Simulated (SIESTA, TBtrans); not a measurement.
# 5 atomic layers of GaAs(001), As-terminated, between Pd(100) leads (relaxed at zero bias, lead layers held): electron transport, part 2 of 3

Which level of theory is enough for the transmission of 5 atomic layers of GaAs(001), As-terminated, between Pd(100) leads (relaxed at zero bias, lead layers held)? The current runs along the third cell vector; the first and last atoms are layers of the leads.

SIESTA 5.4.2 and TBtrans 5.4.2; PBE, numerical atomic orbitals (DZP), PseudoDojo norm-conserving files converted to PSML; other levels are named step by step (the session's first sound run).

So far. Step 2 (Relaxation with the leads held): The path lists 4 of the run's 5 geometries; the energy of the last one is missing from the table. From the first geometry to the last the energy changes by -0.471 eV. Step 3 (The electrode): SIESTA lists orbital radii in bohr. The longest on the lead's atoms, 7.50 bohr, is 3.97 Å, so two such orbitals overlap up to 7.94 Å; the nearest atoms of layers two apart are 10.05 Å apart.

In doubt: a PseudoDojo file used here is known to give poor structures and forces, which bears on pressures, cells, forces and phonons.

### 4. The junction at zero bias, case PBE, DZP, periodic

This step: PBE, numerical atomic orbitals (DZP), PseudoDojo norm-conserving files converted to PSML; periodic run of the junction (SIESTA 5.4.2).

System of this step: 5 atomic layers of GaAs(001), As-terminated, between Pd(100) leads as built, then relaxed. The cell holds 31 atoms: 26 Pd, 3 As and 2 Ga. Its edges and angles: a = 3.940 Å, b = 3.940 Å, c = 33.125 Å, α = 90.0°, β = 90.0°, γ = 90.0°. Regions: left electrode layer, 8 atoms (8 Pd); scattering region, 15 atoms (10 Pd, 3 As and 2 Ga); right electrode layer, 8 atoms (8 Pd). The structure's axis is c.

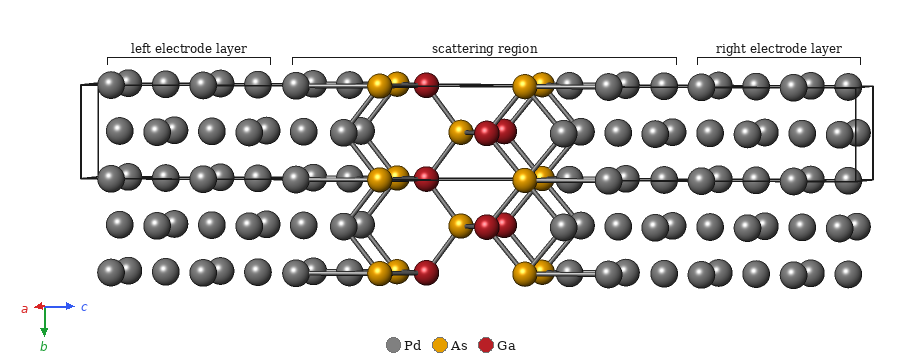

The cell of this step (palladium grey, arsenic orange, gallium red). 1×2×1 cells are drawn. Some periodic images of atoms are drawn too.

The junction runs as a periodic cell, and its Hamiltonian is saved for the transmission.

Contents of DEV.fdf:

```
SystemLabel DEV
NumberOfAtoms 31
NumberOfSpecies 3
%block ChemicalSpeciesLabel
  1 46 Pd
  2 33 As
  3 31 Ga
%endblock ChemicalSpeciesLabel
LatticeConstant 1.0 Ang
%block LatticeVectors
  3.940000 0.000000 0.000000
  0.000000 3.940000 0.000000
  0.000000 0.000000 33.124943
%endblock LatticeVectors
AtomicCoordinatesFormat Ang
%block AtomicCoordinatesAndAtomicSpecies
  0.000000 0.000000 0.985000 1
  1.970000 1.970000 0.985000 1
  1.970000 0.000000 2.955000 1
  0.000000 1.970000 2.955000 1
  0.000000 0.000000 4.925000 1
  1.970000 1.970000 4.925000 1
  1.970000 0.000000 6.895000 1
  0.000000 1.970000 6.895000 1
  0.000000 -0.000000 8.894626 1
  1.970000 1.970000 8.851846 1
  1.970000 0.000000 10.816961 1
  0.000000 1.970000 10.934837 1
  0.000000 0.000000 12.475234 2
  1.970000 -0.000000 14.100623 3
  1.970000 1.970000 15.578561 2
  -0.000000 1.970000 17.055749 3
  -0.000000 -0.000000 18.681321 2
  1.970000 0.000000 20.220633 1
  -0.000000 1.970000 20.337931 1
  0.000000 -0.000000 22.260767 1
  1.970000 1.970000 22.302811 1
  1.970000 0.000000 24.266859 1
  0.000000 1.970000 24.255044 1
  0.000000 0.000000 26.229943 1
  1.970000 1.970000 26.229943 1
  1.970000 0.000000 28.199943 1
  0.000000 1.970000 28.199943 1
  0.000000 0.000000 30.169943 1
  1.970000 1.970000 30.169943 1
  1.970000 0.000000 32.139943 1
  0.000000 1.970000 32.139943 1
%endblock AtomicCoordinatesAndAtomicSpecies
XC.Functional GGA
XC.Authors PBE
PAO.BasisSize DZP
PAO.EnergyShift 0.01 Ry
PAO.SplitNorm 0.15
Mesh.Cutoff 300 Ry
ElectronicTemperature 300 K
Spin non-polarized
MaxSCFIterations 200
SCF.MustConverge true
SCF.DM.Tolerance 0.0001
SCF.H.Tolerance 0.001 eV
SCF.Mixer.Method Pulay
SCF.Mixer.Weight 0.05
SCF.Mixer.History 10
WriteMullikenPop 1
%block kgrid.MonkhorstPack
  8 0 0 0.0
  0 8 0 0.0
  0 0 2 0.0
%endblock kgrid.MonkhorstPack
%block TS.Elecs
  Left
  Right
%endblock TS.Elecs
%block TS.Elec.Left
  HS ELEC.TSHS
  DM-init bulk
  chemical-potential Left
  semi-inf-direction -A3
  electrode-position 1
  bulk true
  Eta 0.0001 eV
  Out-of-core true
  tbt.Out-of-core false
%endblock TS.Elec.Left
%block TS.Elec.Right
  HS ELEC.TSHS
  DM-init bulk
  chemical-potential Right
  semi-inf-direction +A3
  electrode-position end -1
  bulk true
  Eta 0.0001 eV
  Out-of-core true
  tbt.Out-of-core false
%endblock TS.Elec.Right
%block TS.ChemPots
  Left
  Right
%endblock TS.ChemPots
%block TS.ChemPot.Left
  mu V/2
  contour.eq
    begin
      C-Left
      T-Left
    end
%endblock TS.ChemPot.Left
%block TS.Contour.C-Left
  part circle
  from -110.0 eV + V/2 to -10 kT + V/2
  points 40
  method g-legendre
%endblock TS.Contour.C-Left
%block TS.Contour.T-Left
  part tail
  from prev to inf
  points 10
  method g-fermi
%endblock TS.Contour.T-Left
%block TS.ChemPot.Right
  mu -V/2
  contour.eq
    begin
      C-Right
      T-Right
    end
%endblock TS.ChemPot.Right
%block TS.Contour.C-Right
  part circle
  from -110.0 eV - V/2 to -10 kT - V/2
  points 40
  method g-legendre
%endblock TS.Contour.C-Right
%block TS.Contour.T-Right
  part tail
  from prev to inf
  points 10
  method g-fermi
%endblock TS.Contour.T-Right
TS.Elecs.Neglect.Principal true
TS.Contours.Eq.Pole 2.5 eV
%block TS.Contours.nEq
  neq
%endblock TS.Contours.nEq
%block TS.Contour.nEq.neq
  part line
  from -|V|/2 - 5 kT to |V|/2 + 5 kT
  delta 0.02 eV
  method mid-rule
%endblock TS.Contour.nEq.neq
Diag.ParallelOverK true
SaveElectrostaticPotential true
DM.UseSaveDM true
SolutionMethod diagon
TS.HS.Save true
```

On the command line:

```console
$ OMP_NUM_THREADS=1 mpirun -n 4 siesta DEV.fdf > periodic.scf0.out
```

Output:

```text
[set-up: chosen lines alone; mixer, timer, moment and ruler lines and repeats of a warning are left out throughout]
                           *  WELCOME TO SIESTA  *
reinit: Reading from file DEV.fdf
reinit: System Label: DEV
Semicore shell(s) with  8 electrons included in the valence for Pd
Semicore shell(s) with 10 electrons included in the valence for As
Semicore shell(s) with 10 electrons included in the valence for Ga
# WARNING: This information might be incomplete!
siesta: System type = bulk
initatomlists: Number of atoms, orbitals, and projectors:     31   584   558
redata: Spin configuration                          = none
redata: Mesh Cutoff                                 =   300.0000 Ry
redata: Max. number of SCF Iter                     =      200
Total number of electrons:   539.000000
siesta: k-grid: Number of k-points = 77
Attempting to read DM from file... Failed...
InitMesh: MESH = 48 x 48 x 360 = 829440
InitMesh: Mesh cutoff (required, used) =   300.000   326.435 Ry
[...]
iscf     Eharris(eV)        E_KS(eV)     FreeEng(eV)     dDmax    Ef(eV) dHmax(eV)
   scf:    1  -108195.368414  -108532.592493  -108532.712876  0.927878 -4.779008 72.027236
   scf:    2   -86478.700655  -101747.239443  -101747.300032  1.629559 -3.259472576.921233
   scf:    3  -106344.286448  -108416.967594  -108417.062825  1.464305 -4.433765 88.122684
   scf:    4  -108611.025501  -108642.161212  -108642.280197  0.201396 -4.663688  8.272416
   scf:    5  -108639.786509  -108642.187532  -108642.306723  0.013186 -4.668319  9.464638
   scf:    6  -108557.052553  -108618.558282  -108618.685605  0.095185 -4.735095 28.213020
   scf:    7  -108649.807826  -108646.009128  -108646.131943  0.051886 -4.728946  6.641465
   scf:    8  -108647.604787  -108647.036771  -108647.163313  0.033303 -4.806418  4.251549
   scf:    9  -108606.508870  -108632.999624  -108633.131804  0.086079 -4.966781 22.935829
   scf:   10  -108618.269762  -108626.266470  -108626.399701  0.035306 -5.036121 27.081096
   scf:   11  -108655.536850  -108645.254379  -108645.386440  0.036491 -5.061177  9.002417
   scf:   12  -108649.314628  -108647.750285  -108647.881234  0.016416 -5.079727  4.890296
   scf:   13  -108648.666879  -108648.334087  -108648.464386  0.011972 -5.088769  2.599975
   scf:   14  -108648.501760  -108648.475592  -108648.605787  0.007491 -5.090541  0.566323
   scf:   15  -108648.477914  -108648.480690  -108648.611198  0.007887 -5.092614  0.305076
   scf:   16  -108648.486758  -108648.484784  -108648.616021  0.010275 -5.094350  0.317480
   scf:   17  -108648.485785  -108648.487006  -108648.618702  0.003437 -5.094830  0.118958
   scf:   18  -108648.487104  -108648.487107  -108648.618858  0.000588 -5.094621  0.111693
   scf:   19  -108648.487259  -108648.487222  -108648.619043  0.000785 -5.094668  0.089009
   scf:   20  -108648.487258  -108648.487251  -108648.619133  0.000365 -5.094681  0.064138
   scf:   21  -108648.487273  -108648.487281  -108648.619199  0.000332 -5.094767  0.040238
   scf:   22  -108648.487282  -108648.487295  -108648.619240  0.000214 -5.094770  0.035526
   scf:   23  -108648.487228  -108648.487267  -108648.619297  0.000544 -5.094957  0.012343
   scf:   24  -108648.487174  -108648.487224  -108648.619312  0.000375 -5.095115  0.004008
   scf:   25  -108648.487214  -108648.487219  -108648.619313  0.000025 -5.095113  0.003897
   scf:   26  -108648.487202  -108648.487211  -108648.619315  0.000088 -5.095092  0.003736
   scf:   27  -108648.487214  -108648.487213  -108648.619314  0.000050 -5.095100  0.003809
   scf:   28  -108648.487194  -108648.487203  -108648.619316  0.000101 -5.095066  0.003399
   scf:   29  -108648.487185  -108648.487194  -108648.619317  0.000069 -5.095031  0.003009
   scf:   30  -108648.487187  -108648.487191  -108648.619317  0.000018 -5.095028  0.002924
   scf:   31  -108648.487182  -108648.487186  -108648.619317  0.000019 -5.095030  0.001762
   scf:   32  -108648.487181  -108648.487184  -108648.619317  0.000014 -5.095037  0.003061
   scf:   33  -108648.487177  -108648.487180  -108648.619317  0.000015 -5.095042  0.002276
   scf:   34  -108648.487168  -108648.487174  -108648.619317  0.000027 -5.095050  0.000779
SCF Convergence by DM+H criterion
max |DM_out - DM_in|         :     0.0000274706
max |H_out - H_in|      (eV) :     0.0007789216
SCF cycle converged after 34 iterations
[...]
siesta: E_KS(eV) =          -108648.4872
[...]
Max    0.204027    constrained
[...]
siesta: Final energy (eV):
siesta:  Band Struct. =  -17028.289354
siesta:       Kinetic =   41752.777395
siesta:       Hartree =   65908.557049
siesta:         Edftu =       0.000000
siesta:       Eso     =       0.000000
siesta:    Ext. field =       0.000000
siesta:         Exch. =  -17032.274366
siesta:         Corr. =   -1007.341289
siesta:     Bulk bias =       0.000000
siesta:   Exch.-corr. =  -18039.615655
siesta:  Ion-electron = -176183.205208
siesta:       Ion-ion =  -22087.000756
siesta:       Ekinion =       0.000000
siesta: D3 dispersion =       0.000000
siesta:         Total = -108648.487174
siesta:         Fermi =      -5.095050
siesta: Atomic forces (eV/Ang):
siesta:      1   -0.000000    0.000000    0.015592
siesta:      2   -0.000000   -0.000000    0.017551
siesta:      3    0.000000   -0.000000   -0.000190
siesta:      4    0.000000   -0.000000    0.008415
siesta:      5   -0.000000   -0.000000   -0.060277
siesta:      6    0.000000    0.000000    0.018991
siesta:      7    0.000000   -0.000000    0.037475
siesta:      8   -0.000000   -0.000000   -0.046144
siesta:      9    0.000000   -0.000000   -0.009621
siesta:     10   -0.000000   -0.000000    0.019603
siesta:     11    0.000000   -0.000000   -0.076031
siesta:     12    0.000000    0.000000   -0.021521
siesta:     13    0.000000   -0.000000    0.051636
siesta:     14   -0.000000   -0.000000   -0.197256
siesta:     15   -0.000000   -0.000000   -0.003843
siesta:     16   -0.000000   -0.000000    0.204027
siesta:     17    0.000000   -0.000000   -0.056089
siesta:     18   -0.000000   -0.000000    0.034477
siesta:     19   -0.000000   -0.000000    0.079829
siesta:     20   -0.000000    0.000000    0.015065
siesta:     21   -0.000000    0.000000   -0.021325
siesta:     22    0.000000   -0.000000   -0.009064
siesta:     23    0.000000    0.000000    0.009954
siesta:     24   -0.000000   -0.000000    0.062829
siesta:     25    0.000000   -0.000000   -0.016614
siesta:     26   -0.000000    0.000000   -0.012336
siesta:     27    0.000000   -0.000000   -0.001735
siesta:     28    0.000000   -0.000000   -0.005354
siesta:     29   -0.000000   -0.000000   -0.007418
siesta:     30   -0.000000    0.000000   -0.009510
siesta:     31    0.000000   -0.000000   -0.003798
siesta: ----------------------------------------
siesta:    Tot    0.000000   -0.000000    0.017320
[...]
WARNING: BASIS_ENTHALPY and BASIS_HARRIS_ENTHALPY files are deprecated. They will be removed in future releases.
[...]
Mulliken Atomic Populations:
Atom #   charge [q] valence [e]  Species
     1     0.000044   17.999956  Pd
     2    -0.001261   18.001261  Pd
     3     0.000551   17.999449  Pd
     4     0.001690   17.998310  Pd
     5     0.000458   17.999542  Pd
     6     0.000970   17.999030  Pd
     7    -0.000415   18.000415  Pd
     8     0.007869   17.992131  Pd
     9    -0.088926   18.088926  Pd
    10     0.003554   17.996446  Pd
    11     0.030836   17.969164  Pd
    12    -0.085978   18.085978  Pd
    13     0.287026   14.712974  As
    14    -0.459974   13.459974  Ga
    15     0.606877   14.393123  As
    16    -0.459974   13.459974  Ga
    17     0.286694   14.713306  As
    18    -0.085302   18.085302  Pd
    19     0.030122   17.969878  Pd
    20    -0.088942   18.088942  Pd
    21     0.003447   17.996553  Pd
    22     0.008273   17.991727  Pd
    23     0.000496   17.999504  Pd
    24    -0.000815   18.000815  Pd
    25    -0.000268   18.000268  Pd
    26     0.002333   17.997667  Pd
    27     0.002022   17.997978  Pd
    28    -0.000540   18.000540  Pd
    29    -0.001821   18.001821  Pd
    30     0.000442   17.999558  Pd
    31     0.000513   17.999487  Pd
--------------------
 Total    -0.000000
[...]
Job completed
Job completed
```

Elapsed: 10 min, on 4 MPI ranks of Arm Neoverse V1, shared host; peak memory 1.6 GiB.

Numbers from this step:

- free energy: -108648.6193 eV
- Fermi energy: -5.095 eV
- orbitals: 584
- lead step: 0.01212 eV

This run is periodic; the leads' self-energies come in only at the next step. Counted from each run's Fermi level, the end layer's on-site energies lie 0.012 eV from those of the bulk electrode, a small step on average.

### 5. Transmission at zero bias, case PBE, DZP, periodic

This step: PBE, numerical atomic orbitals (DZP), PseudoDojo norm-conserving files converted to PSML; Hamiltonian of the periodic cell between leads' self-energies (TBtrans 5.4.2).

With the Hamiltonian fixed, the transmission follows on an energy grid along the real axis; no further self-consistency is needed.

Contents of TBT.fdf:

```
TS.Voltage 0 eV
TBT.HS DEV.TSHS
%block TBT.k
  14 0 0 0.0
  0 14 0 0.0
  0 0 1 0.0
%endblock TBT.k
%block TBT.Contour.line
  from -1.02 eV to 1.02 eV
  delta 0.04 eV
  method mid-rule
%endblock TBT.Contour.line
TBT.T.Bulk true
TBT.DOS.Gf true
TBT.T.Eig 0
TBT.Elecs.Eta 0.0001 eV
%include DEV.fdf
```

On the command line:

```console
$ OMP_NUM_THREADS=1 mpirun -n 4 tbtrans TBT.fdf > periodic.tbt0.out
```

Output:

```text
[set-up: chosen lines alone; mixer, timer, moment and ruler lines and repeats of a warning are left out throughout]
                           *  WELCOME TO TBtrans  *
reinit: Reading from file TBT.fdf
reinit: System Label: DEV
tbt: Number of transport k-points = 100
tbt: Electronic temperature (reference)             =  300.0000 K
tbt: No applied bias
tbt:           >> Electrodes <<
tbt: >> Left
tbt:   Chemical shift                               =    0.000000 eV
tbt:   Electronic temperature                       =  300.000000 K
tbt:   Electrode self-energy imaginary Eta          =  0.1000E-03 eV
tbt: >> Right
tbt:   Chemical shift                               =    0.000000 eV
tbt:   Electronic temperature                       =  300.000000 K
tbt:   Electrode self-energy imaginary Eta          =  0.1000E-03 eV
ts:              >> TBtrans contour <<
 Left principal cell is perfect!
 Right principal cell is perfect!
Region (15): [A]-device
  [ 9 -- 23 ]
  [ 1 -- 8 ]
  [ 9 -- 14 ]
  [ 24 -- 31 ]
  [ 17 -- 23 ]
Region (3): [TRI] device region
tbt: [memory] sum of electrode and sparse: 14.370 MB
tbt: Estimated file size of DEV.TBT.nc: 11.430 MB
[...]
Currents (ensure entire Fermi function window):
Left -> Right, V [V] / I [A]:  0.00000     V /  0.00000     A
Left -> Right, V [V] / P [W]:  0.00000     V /  0.00000     W
```

Wall time 8 min (4 MPI ranks); peak memory 0.24 GiB.

Numbers from this step:

| Item | Value |
| --- | --- |
| transmission at the Fermi level | 0.4069 |
| open channels of the lead | 3.163 |
| conductance | 0.4126 G₀ |
| conductance per area | 2.06e14 S/m² |
| thermopower | 8.554 μV/K |

One spin. The transmission by energy, zero at the Fermi level:

| energy (eV) | transmission |
| --- | --- |
| -1.000 | 0.422 |
| -0.880 | 0.521 |
| -0.760 | 0.531 |
| -0.640 | 0.546 |
| -0.600 | 0.597 |
| -0.520 | 0.536 |
| -0.400 | 0.546 |
| -0.280 | 0.550 |
| -0.160 | 0.456 |
| -0.040 | 0.435 |
| 0.000 | 0.407 |
| 0.040 | 0.398 |
| 0.160 | 0.328 |
| 0.280 | 0.302 |
| 0.400 | 0.329 |
| 0.520 | 0.280 |
| 0.640 | 0.362 |
| 0.760 | 0.346 |
| 0.880 | 0.328 |
| 1.000 | 0.391 |

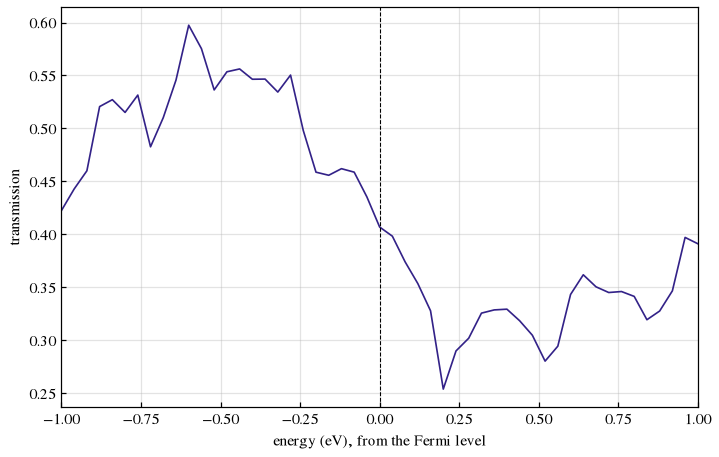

Transmission against energy.

At the mean Fermi level; k in fractions of b1, b2. Transmission by k, the first 40 of 100 rows:

| k1 | k2 | weight | t |
| --- | --- | --- | --- |
| -0.4286 | 0 | 0.0102 | 0.8607 |
| -0.3571 | 0 | 0.0102 | 0.8224 |
| -0.2857 | 0 | 0.0102 | 0.5778 |
| -0.2143 | 0 | 0.0102 | 0.1184 |
| -0.1429 | 0 | 0.0102 | 0.598 |
| -0.07143 | 0 | 0.0102 | 1.119 |
| 0 | 0 | 0.005102 | 1.147 |
| 0.5 | 0 | 0.005102 | 0.8446 |
| -0.4286 | 0.07143 | 0.0102 | 1.096 |
| -0.3571 | 0.07143 | 0.0102 | 0.7188 |
| -0.2857 | 0.07143 | 0.0102 | 0.6584 |
| -0.2143 | 0.07143 | 0.0102 | 0.385 |
| -0.1429 | 0.07143 | 0.0102 | 0.06109 |
| -0.07143 | 0.07143 | 0.0102 | 0.9867 |
| 0 | 0.07143 | 0.0102 | 1.134 |
| 0.07143 | 0.07143 | 0.0102 | 0.9867 |
| 0.1429 | 0.07143 | 0.0102 | 0.06109 |
| 0.2143 | 0.07143 | 0.0102 | 0.385 |
| 0.2857 | 0.07143 | 0.0102 | 0.6584 |
| 0.3571 | 0.07143 | 0.0102 | 0.7188 |
| 0.4286 | 0.07143 | 0.0102 | 1.096 |
| 0.5 | 0.07143 | 0.0102 | 1.091 |
| -0.4286 | 0.1429 | 0.0102 | 0.275 |
| -0.3571 | 0.1429 | 0.0102 | 0.2787 |
| -0.2857 | 0.1429 | 0.0102 | 0.6222 |
| -0.2143 | 0.1429 | 0.0102 | 0.9041 |
| -0.1429 | 0.1429 | 0.0102 | 0.3941 |
| -0.07143 | 0.1429 | 0.0102 | 0.1205 |
| 0 | 0.1429 | 0.0102 | 0.6151 |
| 0.07143 | 0.1429 | 0.0102 | 0.1205 |
| 0.1429 | 0.1429 | 0.0102 | 0.3941 |
| 0.2143 | 0.1429 | 0.0102 | 0.9041 |
| 0.2857 | 0.1429 | 0.0102 | 0.6222 |
| 0.3571 | 0.1429 | 0.0102 | 0.2787 |
| 0.4286 | 0.1429 | 0.0102 | 0.275 |
| 0.5 | 0.1429 | 0.0102 | 0.3994 |
| -0.4286 | 0.2143 | 0.0102 | 0.06509 |
| -0.3571 | 0.2143 | 0.0102 | 0.03306 |
| -0.2857 | 0.2143 | 0.0102 | 0.2689 |
| -0.2143 | 0.2143 | 0.0102 | 0.9176 |

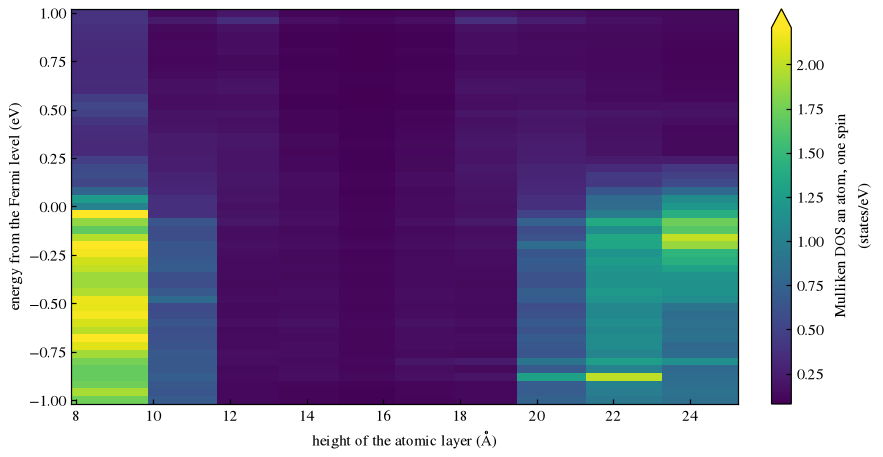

Mulliken DOS an atom, one spin over height of the atomic layer and energy from the Fermi level.

One spin. Table of open channels of the lead by energy, zero at the Fermi level:

| energy (eV) | open channels of the lead |
| --- | --- |
| -1.000 | 4.45 |
| -0.800 | 4.30 |
| -0.600 | 4.65 |
| -0.400 | 4.77 |
| -0.200 | 4.65 |
| 0.000 | 3.16 |
| 0.200 | 1.68 |
| 0.400 | 1.23 |
| 0.600 | 1.29 |
| 0.800 | 1.33 |
| 1.000 | 1.45 |

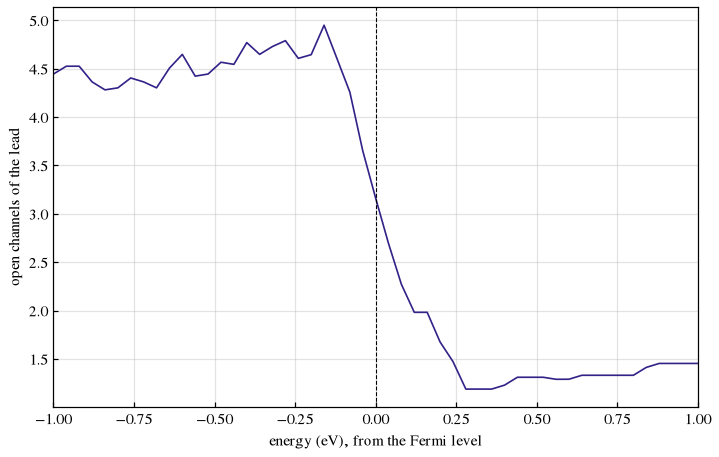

Open channels of the lead against energy.

One spin; device region. The density of states, device by energy, zero at the Fermi level; read off at these points:

| energy (eV) | density of states, device (states/eV) |
| --- | --- |
| -1.000 | 10.4 |
| -0.880 | 13.8 |
| -0.800 | 12.2 |
| -0.760 | 10.8 |
| -0.680 | 13.9 |
| -0.640 | 10.9 |
| -0.520 | 11.1 |
| -0.400 | 11.5 |
| -0.280 | 12.8 |
| -0.200 | 14.7 |
| -0.160 | 13.7 |
| -0.040 | 16.2 |
| 0.000 | 8.28 |
| 0.040 | 8.55 |
| 0.160 | 4.90 |
| 0.280 | 2.93 |
| 0.400 | 2.73 |
| 0.520 | 2.90 |
| 0.640 | 2.54 |
| 0.760 | 2.14 |
| 0.880 | 2.28 |
| 1.000 | 2.66 |

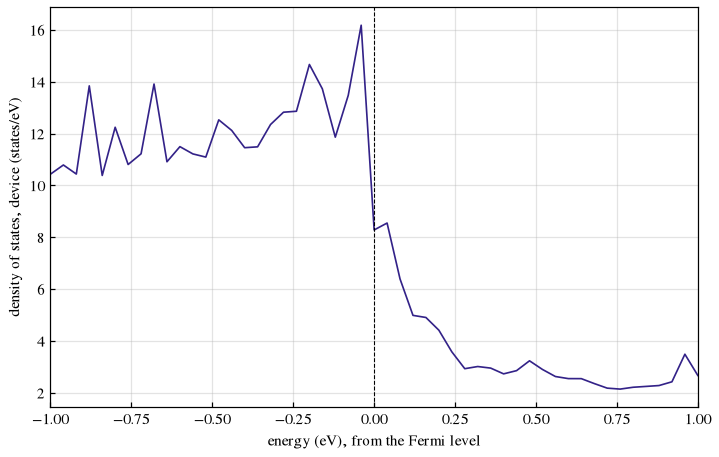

Density of states, device, plotted against energy.

The conductance is 0.413 G0. The layers next to the electrodes carry up to 3.1 times the density of states of their neighbours, as a mean over the energy window, which a clean join to the bulk electrodes would not give, so these densities of states aren't the junction's own. In two junctions of this kind that were run again with their own Hamiltonian in the electrode layers, the excess vanished and the conductance moved by 4 and 5 % (one of them with a smaller broadening too); single k-points can move more. By hand: With G0 = 2e²/h = 77.48 µS, G = 0.413 × 77.48 µS = 32.0 µS, a resistance of 31.3 kΩ a cell. Mott's formula S = −(π²k²T/3e) d ln T/dE has the factor 7.33 µV/K × eV at 300 K; T(−0.05 eV) = 0.4412 and T(+0.05 eV) = 0.3922 give a slope of -1.18 per eV and S ≈ 8.62 µV/K, against 8.55 from the full integral. Per area that is a resistance of 0.00486 Ω µm², or 4.23 fΩ m² once the contact resistance of the lead's 3.189 channels (thermal mean) is taken off.

[end of part 2 of 3]

[Logs are printed without paths, hosts, clocks, repeated set-up lines and the standing remarks that a program may print on its own settings, such as how far it seeks lower states.]

[Hosts, paths, dates, database ids (printed as entryN), source tags and the programs' standing remarks are cut or masked in the printed files.]

[The hand estimate by Mott's formula is printed only where it lies within 25 % of the full integral.]
